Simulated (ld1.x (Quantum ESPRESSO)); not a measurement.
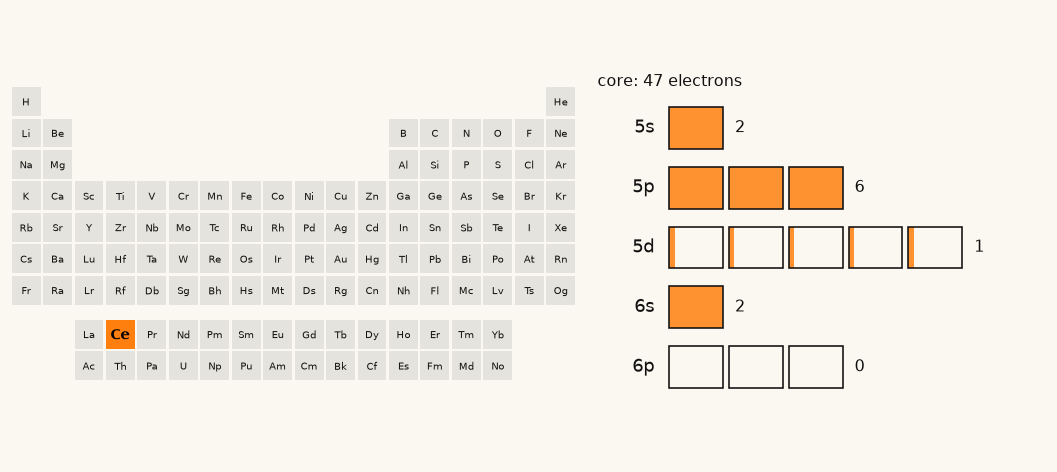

Left, the place of cerium in the periodic table; right, the valence shells of the reference configuration: a box for each of the 2l + 1 orbitals, shaded by the share of the shell that is filled, with the electron count at the right.

Pseudopotential generation: Ce (part 1 of 2)

- system: cerium (Ce, Z = 58), core [Kr] 4d10 4f1, reference valence 5s2 5p6 5d1 6s2 6p0, valence charge 11.
- method: PAW potential, PBE, scalar-relativistic, made with ld1.x (Quantum ESPRESSO) 7.5

### Results in brief

- outcome: generated, but the overlap operator is not positive, so unusable
- configuration tests: test run stopped at test 4 of 7 (negative rho)
- lowest eigenvalue of the overlap operator S in a Bessel basis (separate test): -0.14 (p channel); it is negative, so in a basis up to 400 Ry S is not positive definite
- largest excitation error among the tests solved: -9.1 meV (all-electron minus pseudo) for 5s2 5p6 5d0 6s0 6p0
- range over which the phases arctan(r u′/u) at the test radius agree within 0.05 rad (a looser test near the poles than one of phase shifts): s: up to about 2.6 Ry; p: up to about 0.2 Ry; d: up to about 3.2 Ry
- hardware: 1 CPU thread, shared host
- wall time: 2.7 s

### Remarks

The s and p channels couldn't be tested for ghost states or cutoffs, since the overlap operator isn't positive definite there. The open f shell is frozen into the core, so the potential fits one valence alone and carries no f magnetism.

### Input
```
 &input
   title='Ce', zed=58., rel=1, dft='PBE', iswitch=3,
   config='[Xe] 4f1 5d1 6s2 6p0',
   nld=3, rlderiv=3.80, eminld=-5.0, emaxld=5.0, deld=0.02
 /
 &inputp
   pseudotype=3, lpaw=.true., tm=.true., lloc=-1, rcloc=3.05,
   nlcc=.true.,
   which_augfun='BESSEL', rmatch_augfun=2.15,
   file_pseudopw='Ce.UPF', file_wfcaegen='ae.wfc', file_wfcncgen='nc.wfc', file_beta='beta', file_chi='chi', file_wfcusgen='us.wfc'
 /
6
5S  1  0   2.00   0.00  2.00  2.70  0.0
6S  2  0   2.00   0.00  2.00  2.70  0.0
5P  2  1   6.00   0.00  2.50  2.95  0.0
6P  3  1   0.00   0.00  2.50  2.95  0.0
5D  3  2   1.00   0.00  2.95  3.50  0.0
5D  3  2   0.00   1.45  2.95  3.50  0.0
 &test
   configts(1)='5s2 5p6 5d1 6s2 6p0'
 /
```

### Input of the test run
```
 &input
   title='Ce', zed=58., rel=1, dft='PBE', iswitch=2,
   config='[Xe] 4f1 5d1 6s2 6p0'
 /
 &test
   file_pseudo='Ce.UPF', nconf=8,
   configts(1)='5s2 5p6 5d1 6s2 6p0',
   configts(2)='5s2 5p6 5d1 6s1 6p0',
   configts(3)='5s2 5p6 5d1 6s0 6p0',
   configts(4)='5s2 5p6 5d0 6s0 6p0',
   configts(5)='5s1 5p6 5d1 6s2 6p0',
   configts(6)='5s2 5p6 5d2 6s1 6p0',
   configts(7)='5s2 5p6 5d0 6s2 6p0',
   configts(8)='5s2 5p6 5d1 6s1 6p1'
 /
```

Command:
```bash
ld1.x < Ce.in > Ce.out
```

### Log
```
     Program LD1 v.7.5
     --------------------------- All-electron run ----------------------------

     Ce
     scalar relativistic calculation

     atomic number is 58.00
     dft =PBE   lsd =0 sic =0 latt =0  beta=0.20 tr2=1.0E-14
     Exchange-correlation= PBE
                           (   1   4   3   4   0   0   0)
     mesh =1255 r(mesh) = 100.94310 a.u. xmin = -7.00 dx = 0.01250
     1 Ry =  13.60569312 eV, c = 137.03599908

     n l     nl                  e(Ry)          e(Ha)          e(eV)
     1 0     1S 1( 2.00)     -2959.8822     -1479.9411    -40271.2494
     2 0     2S 1( 2.00)      -473.9186      -236.9593     -6447.9906
     2 1     2P 1( 6.00)      -424.4245      -212.2122     -5774.5890
     3 0     3S 1( 2.00)      -102.0511       -51.0255     -1388.4756
     3 1     3P 1( 6.00)       -86.3125       -43.1563     -1174.3417
     4 0     4S 1( 2.00)       -20.6496       -10.3248      -280.9523
     4 1     4P 1( 6.00)       -15.5126        -7.7563      -211.0600
     3 2     3D 1(10.00)       -63.9638       -31.9819      -870.2723
     5 0     5S 1( 2.00)        -2.9833        -1.4916       -40.5896
     5 1     5P 1( 6.00)        -1.7070        -0.8535       -23.2249
     4 2     4D 1(10.00)        -8.1205        -4.0602      -110.4850
     4 3     4F 1( 1.00)        -0.3955        -0.1978        -5.3816
     5 2     5D 1( 1.00)        -0.2248        -0.1124        -3.0589
     6 0     6S 1( 2.00)        -0.2752        -0.1376        -3.7445
     6 1     6P 1( 0.00)        -0.0991        -0.0495        -1.3482

     final scf error:  9.3E-15 reached in  34 iterations

     Etot =  -17720.920199 Ry,   -8860.460100 Ha, -241105.402090 eV

     Ekin =   18783.408991 Ry,    9391.704496 Ha,  255561.298541 eV
     Encl =  -42926.196824 Ry,  -21463.098412 Ha, -584040.660919 eV
     Eh   =    6840.264268 Ry,    3420.132134 Ha,   93066.536514 eV
     Exc  =    -418.396635 Ry,    -209.198318 Ha,   -5692.576226 eV

     normalization and overlap integrals

     s(1S/1S) =  1.000000  <r> =   0.0246  <r2> =    0.0008  r(max) =   0.0158
     s(2S/2S) =  1.000000  <r> =   0.1052  <r2> =    0.0131  r(max) =   0.0887
     s(2P/2P) =  1.000000  <r> =   0.0924  <r2> =    0.0104  r(max) =   0.0717
     s(3S/3S) =  1.000000  <r> =   0.2786  <r2> =    0.0887  r(max) =   0.2534
     s(3P/3P) =  1.000000  <r> =   0.2767  <r2> =    0.0887  r(max) =   0.2502
     s(4S/4S) =  1.000000  <r> =   0.6373  <r2> =    0.4581  r(max) =   0.5928
     s(4P/4P) =  1.000000  <r> =   0.6748  <r2> =    0.5175  r(max) =   0.6154
     s(3D/3D) =  1.000000  <r> =   0.2536  <r2> =    0.0758  r(max) =   0.2049
     s(5S/5S) =  1.000000  <r> =   1.5175  <r2> =    2.5863  r(max) =   1.3697
     s(5P/5P) =  1.000000  <r> =   1.7596  <r2> =    3.5093  r(max) =   1.5520
     s(4D/4D) =  1.000000  <r> =   0.7442  <r2> =    0.6422  r(max) =   0.6551
     s(4F/4F) =  1.000000  <r> =   1.1051  <r2> =    1.6272  r(max) =   0.7061
     s(5D/5D) =  1.000000  <r> =   2.9518  <r2> =   10.5529  r(max) =   2.1480
     s(6S/6S) =  1.000000  <r> =   4.3478  <r2> =   21.4049  r(max) =   3.7231
     s(6P/6P) =  1.000000  <r> =   5.9220  <r2> =   40.2248  r(max) =   4.9016

     ------------------------ End of All-electron run ------------------------

     --------------------- Generating PAW atomic setup --------------------

      Generating local potential from pseudized AE potential:
      Matching radius rcloc =   3.0500

      Local pseudo, rcloc= 3.048 Estimated cut-off energy=     2.66 Ry

      Computing core charge for nlcc:

       r > 1.12 : true rho core
       r < 1.12 : rho core = a sin(br)/r    a=  15.04  b=   2.41

      Integrated core pseudo-charge :   9.10
      Wfc-us  5S rcutus= 2.690  Estimated cut-off energy=     7.86 Ry
      Wfc-us  6S rcutus= 2.690  Estimated cut-off energy=    15.97 Ry
      Wfc-us  5P rcutus= 2.973  Estimated cut-off energy=     9.82 Ry
      Wfc-us  6P rcutus= 2.973  Estimated cut-off energy=    18.30 Ry
      Wfc-us  5D rcutus= 3.542  Estimated cut-off energy=     9.24 Ry
      Wfc-us  5D rcutus= 3.542  Estimated cut-off energy=     8.40 Ry

     Required augmentation: BESSEL   radius:    2.150000
     Suggested rho cutoff for augmentation:  20.99 Ry

     Estimated PAW energy = -471.397770 Ryd

     The PAW screened D coefficients
     0.91982     1.35365     0.00000     0.00000     0.00000     0.00000
     1.35365     0.70144     0.00000     0.00000     0.00000     0.00000
     0.00000     0.00000    -0.74578     0.20542     0.00000     0.00000
     0.00000     0.00000     0.20542    -0.03103     0.00000     0.00000
     0.00000     0.00000     0.00000     0.00000    -0.15066    -0.01390
     0.00000     0.00000     0.00000     0.00000    -0.01390     0.21863

     The PAW descreened D coefficients (US)
     0.08655    -0.22762     0.00000     0.00000     0.00000     0.00000
    -0.22762    -0.54909     0.00000     0.00000     0.00000     0.00000
     0.00000     0.00000     0.70146    -0.60381     0.00000     0.00000
     0.00000     0.00000    -0.60381    -0.90497     0.00000     0.00000
     0.00000     0.00000     0.00000     0.00000     0.97268     1.17053
     0.00000     0.00000     0.00000     0.00000     1.17053     0.97520

     ------------------- End of pseudopotential generation -------------------

     --------------------------- All-electron run ----------------------------

     Ce
     scalar relativistic calculation

     atomic number is 58.00
     dft = SLA  PW   PBX  PBC   lsd =0 sic =0 latt =0  beta=0.20 tr2=1.0E-14
     Exchange-correlation=  SLA  PW   PBX  PBC
                           (   1   4   3   4   0   0   0)
     mesh =1255 r(mesh) = 100.94310 a.u. xmin = -7.00 dx = 0.01250
     1 Ry =  13.60569312 eV, c = 137.03599908

     n l     nl                  e(Ry)          e(Ha)          e(eV)
     1 0     1S 1( 2.00)     -2959.8822     -1479.9411    -40271.2494
     2 0     2S 1( 2.00)      -473.9186      -236.9593     -6447.9906
     2 1     2P 1( 6.00)      -424.4245      -212.2122     -5774.5890
     3 0     3S 1( 2.00)      -102.0511       -51.0255     -1388.4756
     3 1     3P 1( 6.00)       -86.3125       -43.1563     -1174.3417
     4 0     4S 1( 2.00)       -20.6496       -10.3248      -280.9523
     4 1     4P 1( 6.00)       -15.5126        -7.7563      -211.0600
     3 2     3D 1(10.00)       -63.9638       -31.9819      -870.2723
     5 0     5S 1( 2.00)        -2.9833        -1.4916       -40.5896
     5 1     5P 1( 6.00)        -1.7070        -0.8535       -23.2249
     4 2     4D 1(10.00)        -8.1205        -4.0602      -110.4850
     4 3     4F 1( 1.00)        -0.3955        -0.1978        -5.3816
     5 2     5D 1( 1.00)        -0.2248        -0.1124        -3.0589
     6 0     6S 1( 2.00)        -0.2752        -0.1376        -3.7445
     6 1     6P 1( 0.00)        -0.0991        -0.0495        -1.3482

     final scf error:  9.3E-15 reached in  34 iterations

     Etot =  -17720.920199 Ry,   -8860.460100 Ha, -241105.402090 eV

     Ekin =   18783.408991 Ry,    9391.704496 Ha,  255561.298541 eV
     Encl =  -42926.196824 Ry,  -21463.098412 Ha, -584040.660919 eV
     Eh   =    6840.264268 Ry,    3420.132134 Ha,   93066.536514 eV
     Exc  =    -418.396635 Ry,    -209.198318 Ha,   -5692.576226 eV

     normalization and overlap integrals

     s(1S/1S) =  1.000000  <r> =   0.0246  <r2> =    0.0008  r(max) =   0.0158
     s(2S/2S) =  1.000000  <r> =   0.1052  <r2> =    0.0131  r(max) =   0.0887
     s(2P/2P) =  1.000000  <r> =   0.0924  <r2> =    0.0104  r(max) =   0.0717
     s(3S/3S) =  1.000000  <r> =   0.2786  <r2> =    0.0887  r(max) =   0.2534
     s(3P/3P) =  1.000000  <r> =   0.2767  <r2> =    0.0887  r(max) =   0.2502
     s(4S/4S) =  1.000000  <r> =   0.6373  <r2> =    0.4581  r(max) =   0.5928
     s(4P/4P) =  1.000000  <r> =   0.6748  <r2> =    0.5175  r(max) =   0.6154
     s(3D/3D) =  1.000000  <r> =   0.2536  <r2> =    0.0758  r(max) =   0.2049
     s(5S/5S) =  1.000000  <r> =   1.5175  <r2> =    2.5863  r(max) =   1.3697
     s(5P/5P) =  1.000000  <r> =   1.7596  <r2> =    3.5093  r(max) =   1.5520
     s(4D/4D) =  1.000000  <r> =   0.7442  <r2> =    0.6422  r(max) =   0.6551
     s(4F/4F) =  1.000000  <r> =   1.1051  <r2> =    1.6272  r(max) =   0.7061
     s(5D/5D) =  1.000000  <r> =   2.9518  <r2> =   10.5529  r(max) =   2.1480
     s(6S/6S) =  1.000000  <r> =   4.3478  <r2> =   21.4049  r(max) =   3.7231
     s(6P/6P) =  1.000000  <r> =   5.9220  <r2> =   40.2248  r(max) =   4.9016

     ------------------------ End of All-electron run ------------------------

     Computing logarithmic derivative in   3.79364
     Computing logarithmic derivative in   3.79364
     Computing the partial wave expansion
     R is outside the sphere for l=    0 j= 0.00
     R is outside the sphere for l=    0 j= 0.00
     R is outside the sphere for l=    1 j= 0.00
     R is outside the sphere for l=    1 j= 0.00
     R is outside the sphere for l=    2 j= 0.00
     R is outside the sphere for l=    2 j= 0.00

     ---------------------- Testing the pseudopotential ----------------------

     Ce
     scalar relativistic calculation

     atomic number is 58.00   valence charge is 11.00
     dft = SLA  PW   PBX  PBC   lsd =0 sic =0 latt =0  beta=0.20 tr2=1.0E-14
     mesh =1255 r(mesh) = 100.94310 xmin = -7.00 dx = 0.01250

     n l     nl             e AE (Ry)        e PS (Ry)    De AE-PS (Ry)
     1 0     5S   1( 2.00)       -2.98328       -2.98325       -0.00003
     2 1     5P   1( 6.00)       -1.70700       -1.70697       -0.00002
     3 2     5D   1( 1.00)       -0.22482       -0.22481       -0.00001
     2 0     6S   1( 2.00)       -0.27522       -0.27521       -0.00000
     3 1     6P   1( 0.00)       -0.09909       -0.09909       -0.00000

     eps = 1.2E-17  iter =  8

     Etot =  -17720.920199 Ry,   -8860.460100 Ha, -241105.402090 eV
     Etotps =  -471.397769 Ry,    -235.698884 Ha,   -6413.693380 eV

     Ekin =     112.887316 Ry,      56.443658 Ha,    1535.910176 eV
     Encl =    -216.286242 Ry,    -108.143121 Ha,   -2942.724232 eV
     Ehrt =      50.397899 Ry,      25.198950 Ha,     685.698352 eV
     Ecxc =    -418.396742 Ry,    -209.198371 Ha,   -5692.577675 eV
     (Ecc =     -15.419761 Ry,      -7.709881 Ha,    -209.796541 eV)

     ---------------------- End of pseudopotential test ----------------------
```

### Output of the test run (extracts)
```
     ---------------------- Testing the pseudopotential ----------------------

     Ce
     scalar relativistic calculation

     atomic number is 58.00   valence charge is 11.00
     dft =SLA  PW   PBX  PBC   lsd =0 sic =0 latt =0  beta=0.20 tr2=1.0E-14
     mesh =1255 r(mesh) = 100.94310 xmin = -7.00 dx = 0.01250

     n l     nl             e AE (Ry)        e PS (Ry)    De AE-PS (Ry)
     1 0     5S   1( 2.00)       -2.98328       -2.98325       -0.00003
     2 1     5P   1( 6.00)       -1.70700       -1.70697       -0.00002
     3 2     5D   1( 1.00)       -0.22482       -0.22481       -0.00001
     2 0     6S   1( 2.00)       -0.27522       -0.27521       -0.00000
     3 1     6P   1( 0.00)       -0.09909       -0.09909       -0.00000

     eps = 1.2E-17  iter =  8

     Etot =  -17720.920199 Ry,   -8860.460100 Ha, -241105.402089 eV
     Etotps =  -471.397769 Ry,    -235.698884 Ha,   -6413.693380 eV

     Ekin =     112.887316 Ry,      56.443658 Ha,    1535.910176 eV
     Encl =    -216.286242 Ry,    -108.143121 Ha,   -2942.724232 eV
     Ehrt =      50.397899 Ry,      25.198950 Ha,     685.698352 eV
     Ecxc =    -418.396742 Ry,    -209.198371 Ha,   -5692.577675 eV
     (Ecc =     -15.419761 Ry,      -7.709881 Ha,    -209.796541 eV)

     ---------------------- End of pseudopotential test ----------------------

     ---------------------- Testing the pseudopotential ----------------------

     Ce
     scalar relativistic calculation

     atomic number is 58.00   valence charge is 11.00
     dft =SLA  PW   PBX  PBC   lsd =0 sic =0 latt =0  beta=0.20 tr2=1.0E-14
     mesh =1255 r(mesh) = 100.94310 xmin = -7.00 dx = 0.01250

     n l     nl             e AE (Ry)        e PS (Ry)    De AE-PS (Ry)
     1 0     5S   1( 2.00)       -3.41721       -3.41811        0.00090
     2 1     5P   1( 6.00)       -2.13984       -2.14108        0.00124
     3 2     5D   1( 1.00)       -0.62936       -0.62988        0.00052
     2 0     6S   1( 1.00)       -0.62399       -0.62373       -0.00026
     3 1     6P   1( 0.00)       -0.40113       -0.40252        0.00139

     eps = 4.6E-15  iter = 18

     Etot =  -17720.474066 Ry,   -8860.237033 Ha, -241099.332135 eV
     Etotps =  -470.951628 Ry,    -235.475814 Ha,   -6407.623326 eV
     dEtot_ae =       0.446133 Ry
     dEtot_ps =       0.446141 Ry,   Delta E=      -0.000007 Ry

     Ekin =     112.201210 Ry,      56.100605 Ha,    1526.575227 eV
     Encl =    -210.958692 Ry,    -105.479346 Ha,   -2870.239222 eV
     Ehrt =      45.913459 Ry,      22.956730 Ha,     624.684438 eV
     Ecxc =    -418.107605 Ry,    -209.053803 Ha,   -5688.643769 eV
     (Ecc =     -15.419761 Ry,      -7.709881 Ha,    -209.796541 eV)

     ---------------------- End of pseudopotential test ----------------------
```

(Continued in part 2.)
